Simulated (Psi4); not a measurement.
# AgF (SMILES [F][Ag]) at M06-L/def2-TZVP (core potential)

Aim: the vertical singlet–triplet gap of AgF at M06-L/def2-TZVP (core potential), from 2 runs. 

Program for the calculation: Psi4 1.11.

**1. The system as given**

The species is AgF (2 atoms), meant as a singlet with charge 0. SMILES: `[F][Ag]`. The shape is that of a PBE0-D4/def2-TZVP optimisation.

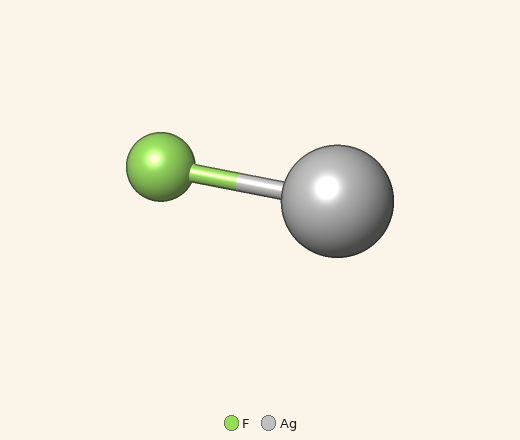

Viewed from a chosen angle; fluorine green, silver light grey.

**2. A single-point energy at M06-L/def2-TZVP (core potential)**

File job.py:

```python
import psi4

psi4.set_memory('1600 MB')
psi4.set_num_threads(1)
psi4.core.set_output_file('output.dat', False)

mol = psi4.geometry("""
0 1
F      1.62516447    -0.63173544     0.80426744
Ag    -1.56941755     0.51797393    -0.79651956
units bohr
symmetry c1
""")

options = {'basis': 'def2-TZVP', 'puream': True, 'e_convergence': 1e-09, 'd_convergence': 1e-08, 'scf_type': 'pk', 'dft_radial_points': 99, 'dft_spherical_points': 590}
psi4.set_options(options)

e, wfn = psi4.energy('M06-L', molecule=mol, return_wfn=True)
print(f'M06-L energy: {e:.10f} Eh')
```

Started as:

```sh
python job.py
```

output.dat:

```text
[...]
    !!!  WARNING: ECP capability is in beta. Please check occupations closely.  !!!
[...]
  Running in c1 symmetry.
[...]
  Nuclear repulsion =   45.555955623270691
[...]
  Multiplicity = 1
[...]
  Nalpha       = 14
  Nbeta        = 14
[...]
    Number of basis functions: 71
[...]
   @RKS iter   1:  -246.78170285092631   -3.42420e-01   9.40499e-03 ADIIS/DIIS
[...]
   @RKS iter  13:  -246.95123977611865   -7.67386e-13   8.05890e-10 DIIS
[...]
    Orbital Energies [Eh]
    ---------------------
    Doubly Occupied:
       1A    -24.376273     2A     -3.671401     3A     -2.280796
       4A     -2.280796     5A     -2.279743     6A     -1.012776
       7A     -0.348773     8A     -0.320717     9A     -0.320717
      10A     -0.306076    11A     -0.306076    12A     -0.243862
      13A     -0.241009    14A     -0.241009
[...]
  @RKS Final Energy:  -246.95123977611865
   => Energetics <=
    Nuclear Repulsion Energy =             45.5559556232706910
    One-Electron Energy =                -492.6124874558922784
    Two-Electron Energy =                 224.8714594708651191
    DFT Exchange-Correlation Energy =     -24.7661674143621724
    Empirical Dispersion Energy =           0.0000000000000000
    VV10 Nonlocal Energy =                  0.0000000000000000
    Total Energy =                       -246.9512397761186548
[...]
 Multipole Moments:
 ------------------------------------------------------------------------------------
     Multipole            Electronic (a.u.)      Nuclear  (a.u.)        Total (a.u.)
 ------------------------------------------------------------------------------------
 L = 1.  Multiply by 2.5417464519 to convert [e a0] to [Debye]
 Dipole X            :          0.0000000           -0.0000000            0.0000000
 Dipole Y            :         -0.0000000            0.0000000           -0.0000000
 Dipole Z            :        -20.1302446           17.9231738           -2.2070708
 Magnitude           :                                                    2.2070708
[...]
```

The script printed:

```text
M06-L energy: -246.9512397761 Eh
```

Wall time 13 s (1 thread of AMD EPYC 7R43 (Zen 3), shared host); peak memory 0.73 GiB.

**3. The triplet: energy and forces at UM06-L/def2-TZVP (core potential)**

File agf.in:

```
memory 1.6 GB

molecule {
  0 3
  F      0.860000    -0.334300     0.425600
  Ag    -0.830500     0.274100    -0.421500
  symmetry c1
  no_reorient
  no_com
}

set basis def2-TZVP
set reference uks
set puream true
set e_convergence 1e-09
set d_convergence 1e-08
set scf_type pk
set dft_radial_points 99
set dft_spherical_points 590
set maxiter 100

gradient('m06-l')
```

Started as:

```sh
psi4 -n 1 agf.in agf.out
```

agf.out:

```text
[...]
    !!!  WARNING: ECP capability is in beta. Please check occupations closely.  !!!
[...]
  Running in c1 symmetry.
[...]
  Nuclear repulsion =   45.555955651914481
[...]
  Multiplicity = 3
[...]
  Nalpha       = 15
  Nbeta        = 13
[...]
    Number of basis functions: 71
[...]
   @UKS iter   1:  -246.63354197132495   -1.80206e-01   1.01646e-02 DIIS/ADIIS
[...]
   @UKS iter  17:  -246.85156647352855   -1.16529e-12   3.25243e-09 DIIS
[...]
   @S^2 Observed:                2.003559747E+00
[...]
    Orbital Energies [Eh]
    ---------------------
    Alpha Occupied:
       1A    -24.490420     2A     -3.744374     3A     -2.367900
       4A     -2.342423     5A     -2.342423     6A     -1.132639
       7A     -0.460995     8A     -0.393427     9A     -0.393427
      10A     -0.358482    11A     -0.358481    12A     -0.337662
      13A     -0.329323    14A     -0.329323    15A     -0.174880
    Alpha Virtual:
      16A     -0.021684    17A     -0.021684    18A      0.028669
      19A      0.097539    20A      0.156881    21A      0.156881
      22A      0.207206    23A      0.355078    24A      0.355078
      25A      0.382824    26A      0.382824    27A      0.417615
[...]
  @UKS Final Energy:  -246.85156647352855
   => Energetics <=
    Nuclear Repulsion Energy =             45.5559556519144806
    One-Electron Energy =                -490.6887160666068439
    Two-Electron Energy =                 222.9125554850989772
    DFT Exchange-Correlation Energy =     -24.6313615439351530
    Empirical Dispersion Energy =           0.0000000000000000
    VV10 Nonlocal Energy =                  0.0000000000000000
    Total Energy =                       -246.8515664735285497
[...]
 Multipole Moments:
 ------------------------------------------------------------------------------------
     Multipole            Electronic (a.u.)      Nuclear  (a.u.)        Total (a.u.)
 ------------------------------------------------------------------------------------
 L = 1.  Multiply by 2.5417464519 to convert [e a0] to [Debye]
 Dipole X            :         14.7581804          -15.1924532           -0.4342728
 Dipole Y            :         -3.9995937            4.1558857            0.1562920
 Dipole Z            :          7.6778531           -7.8954647           -0.2176116
 Magnitude           :                                                    0.5102694
[...]
  -Total Gradient:
     Atom            X                  Y                   Z
    ------   -----------------  -----------------  -----------------
       1       -0.011717424651     0.004217025334    -0.005871535438
       2        0.011380199015    -0.004095660005     0.005702553578
[...]
```

Run time: 26 s. Hardware: 1 thread of AMD EPYC 7R43 (Zen 3), shared host; peak memory 0.72 GiB.

**4. Outcome**

At M06-L/def2-TZVP (core potential):

| quantity | value |
| --- | --- |
| singlet: total energy | -246.95124 Eh |
| singlet: dipole moment | 5.61 D |
| singlet: HOMO energy | -6.56 eV |
| singlet: LUMO energy | -3.44 eV |
| singlet: HOMO–LUMO gap | 3.12 eV |
| triplet: total energy | -246.85157 Eh |
| triplet: dipole moment | 1.30 D |
| triplet: HOMO energy (highest over α and β) | -4.76 eV |
| triplet: ⟨S²⟩ | 2.004 |
| triplet: largest force on an atom | 0.708 eV/Å |
| vertical energy of the triplet above the singlet | 2.712 eV |

In words: At this shape the triplet lies 2.71 eV (63 kcal/mol) above the singlet.
